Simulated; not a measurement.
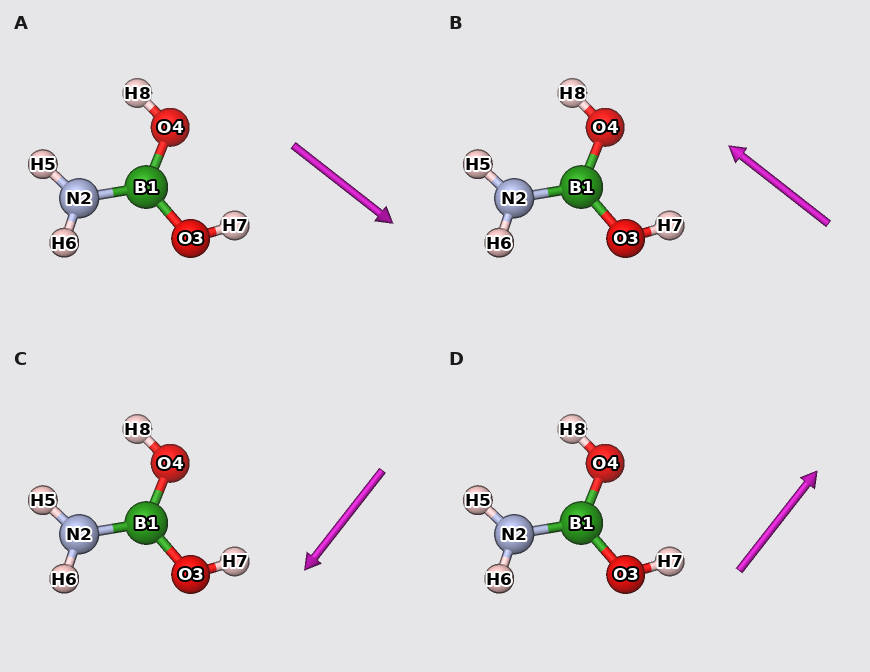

The same molecule four times, each with an arrow. The geometry was computed by an optimisation with PBE0-D4/def2-TZVP. Level of theory: RKS PBE0-D4/def2-TZVP.

> Which arrow points along the dipole moment, from the negative to the positive end?

B. The dipole moment is 2.02 D; it points from the side of H7 to the side of H5 (the outermost atoms at the two ends).

The PBE0-D4/def2-TZVP vibrational analysis behind this (8 atoms in its input) took 23 s (wall time) on 8 threads of Arm Neoverse V1. The host was shared, so the time is rough. The program was a development build.
